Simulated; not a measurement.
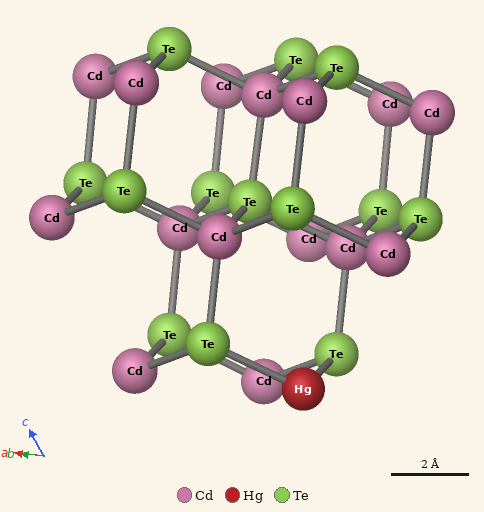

Solid Cd60Hg4Te64 (a generated structure, set up in P1), before the relaxation. Style: ball-and-stick. Shown: the atoms within 5.8 Å of the atom that moves most (axes of the cell of the calculation), from a free direction.

Theory: DFT, PBEsol, PAW, plane waves.

(plane-wave cutoff 420 eV; k-point mesh 1 × 1 × 1; mesh shifted by (0.5, 0.5, 0.5); no spin polarisation; cell relaxed at fixed shape; force threshold 0.03 eV/Å; at most 80 steps)

```xyz
128
Lattice="0.0000 12.9811 12.9811 12.9811 0.0000 12.9811 12.9811 12.9811 0.0000" Properties=species:S:1:pos:R:3 pbc="T T T"
Cd   12.9674   12.9664    0.0248
Cd    0.0166    6.4966    6.4809
Cd   19.4967   12.9677    6.5312
Cd    6.5118   19.4679   12.9814
Cd    6.4687    6.5324    6.4743
Cd   19.4416   19.5157   13.0074
Cd    6.5119   12.9860    6.5173
Cd    6.4722   12.9663   12.9911
Cd   12.9780   19.4597   19.4637
Cd   12.9759    6.4849   12.9793
Cd   12.9715   12.9863    6.4527
Cd   12.9642   12.9876   12.9623
Cd   13.0164   12.9637   19.4451
Cd   12.9619   19.4813   12.9925
Cd   19.4827   12.9892   12.9679
Cd   16.2013   16.2196   25.9291
Cd    3.2471    3.2608    6.4500
Cd   16.2357    9.7634   19.4855
Cd   16.2243   22.7094   12.9924
Cd    9.7715   16.2104   19.4835
Cd    9.7252    3.2624   12.9756
Cd   22.7052   22.7252   25.9031
Cd    9.7443    9.7268   12.9847
Cd   22.7056   22.6837   19.4760
Cd   22.6998   16.2455   19.4980
Cd    9.7444   16.1897   13.0002
Cd   16.2392   22.6998   19.4760
Cd   16.2354    9.7059   12.9817
Cd   16.1850   16.2597   12.9725
Cd   16.2345   16.2137   19.4870
Cd   16.2128   12.9823    3.2467
Cd    3.2586    6.5100    9.7272
Cd    3.2618   12.9794    9.7473
Cd   22.6960   25.9464   22.6898
Cd    9.7273    6.4895    3.2661
Cd    9.7407    6.5105    9.7319
Cd   22.7157   19.4681   16.2369
Cd   22.6973   12.9628   16.2107
Cd    9.7236   12.9616    9.7312
Cd    9.6910   12.9949   16.2467
Cd   22.7051   19.4729   22.6831
Cd   16.2349   19.4423   22.7430
Cd   16.2562   12.9716    9.7724
Cd   16.2594   13.0273   16.2088
Cd   16.2105   19.5138   16.2454
Cd   12.9741   16.2065    3.2673
Cd   12.9651   22.6691    9.7112
Cd    6.5049   16.2274   16.2270
Cd   19.4515   16.2268    9.7288
Cd    6.5324    9.7321    3.2520
Cd    6.5012    9.7385    9.7101
Cd    6.5040   16.2506    9.7526
Cd   12.9731    3.2796    9.7296
Cd   12.9670    9.7818    3.2545
Cd   12.9835    9.7297    9.7241
Cd   13.0226    9.7406   16.2106
Cd   12.9606   16.2341    9.7229
Cd   12.9872   16.2271   16.2176
Cd   19.4677   22.6941   22.7016
Cd   19.4578   16.2431   16.2359
Hg   19.4662   19.4723   19.4801
Hg    9.7348    9.7453    6.4864
Hg   16.1911    6.5122   16.2280
Hg   19.4678   22.7123   16.2446
Te    1.5968    1.6139    1.6253
Te    1.6325    8.1452    8.1160
Te    8.1478    1.6105    8.1144
Te    8.1188    8.1289    1.5885
Te    8.0975    8.1460    8.1089
Te    8.0947    8.1537   14.5941
Te    8.1149   14.6238    8.1243
Te    8.1211   14.6321   14.6683
Te   14.5944    8.1138    8.0981
Te   14.6249    8.1126   14.6029
Te   14.6052   14.6419    8.1196
Te   14.6459   14.6324   14.5773
Te   14.5820   14.5715   21.1140
Te   14.6417   21.0951   14.6191
Te   21.1121   14.5758   14.5870
Te   21.1159   21.0847   21.0889
Te    4.8692    4.8914    1.5928
Te    4.8909    4.8403    8.1347
Te    4.8280   11.3552    8.1101
Te    4.8725   11.3501   14.6145
Te   11.3423    4.8692    8.1110
Te   11.3853    4.8726   14.6019
Te   11.3698   11.3743    1.6490
Te   11.3538   11.3668    8.1132
Te   11.3586   11.3651   14.6098
Te   11.3565   11.3873   21.0969
Te   11.3480   17.8636    8.0953
Te   11.3312   17.8499   14.5959
Te   17.8178   11.3925    8.1190
Te   17.8546   11.3339   14.5729
Te   17.8602   17.8488   14.6092
Te   17.8790   17.8482   21.0924
Te    4.8740    1.6342    4.8415
Te    4.8725    8.0607    4.9026
Te    4.8790    8.1193   11.3472
Te    4.8791   14.6162   11.3409
Te   11.3671    1.5643   11.3501
Te   11.3402    8.1169    4.8876
Te   11.3775    8.0981   11.3550
Te   11.3666    8.0951   17.8504
Te   11.3869   14.5912    4.8706
Te   11.3382   14.5903   11.3678
Te   11.3578   14.6006   17.8758
Te   11.3495   21.0876   11.3370
Te   17.8133    8.1164   11.3367
Te   17.8346   14.6197   11.3520
Te   17.8366   14.5898   17.8817
Te   17.8230   21.0969   17.8929
Te    1.6437    4.8498    4.8499
Te    1.5947   11.3726   11.3534
Te    8.1015    4.8592    4.8607
Te    8.1258    4.8493   11.3915
Te    8.1059   11.3855    4.8684
Te    8.1058   11.3674   11.3574
Te    8.1057   11.3614   17.8817
Te    8.1054   17.8465   11.3682
Te   14.6196    4.8531   11.3774
Te   14.6044   11.3948    4.8462
Te   14.6325   11.3728   11.3492
Te   14.6049   11.3644   17.8716
Te   14.6490   17.8524   11.3587
Te   14.6195   17.8312   17.8301
Te   21.0466   11.3959   11.3752
Te   21.1051   17.8539   17.8208
```

Predict the outcome.

Te72 moves most: 0.073 Å along [−3 −2 1]. By element the largest moves are Te 0.073 Å, Cd 0.060 Å, Hg 0.046 Å. The cell stays as it was. Near-neighbour distances that change, for instance: Cd8–Te72 2.882 → 2.803 Å, Cd3–Te97 2.875 → 2.813 Å, Cd48–Te72 2.754 → 2.814 Å, Cd40–Te72 2.763 → 2.811 Å. The space group stays P1 (No. 1). After 3 geometry steps the energy has fallen by 3.8 meV per atom. Largest force component: 0.52 eV/Å at the start, 0.011 eV/Å at the end. Pressure: 0.05 GPa at the start and 0.00 GPa at the end.

After the run, drawn alike:

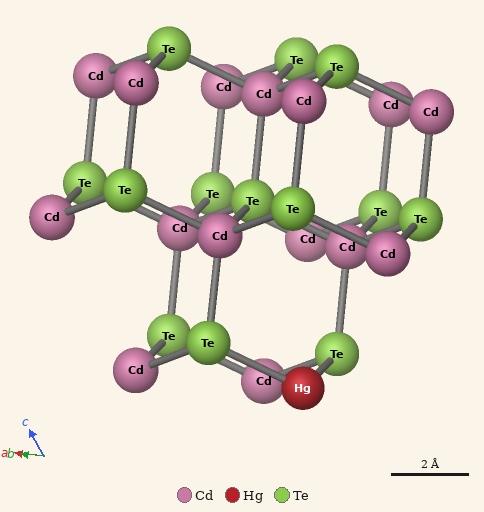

Time and hardware: the run behind this (128 atoms in its input, 3 SCF iterations) took 33 s of wall time on one NVIDIA GB300 GPU, with 8 threads of Arm Neoverse V2. Launch command: `dft run in.yaml --threads 8 --pin off --max-ram 118750MiB --runs-dir r --events-out ev --progress --plain --backend cuda --devices 0,`. The host was shared, so the time is rough. The program was a development build.
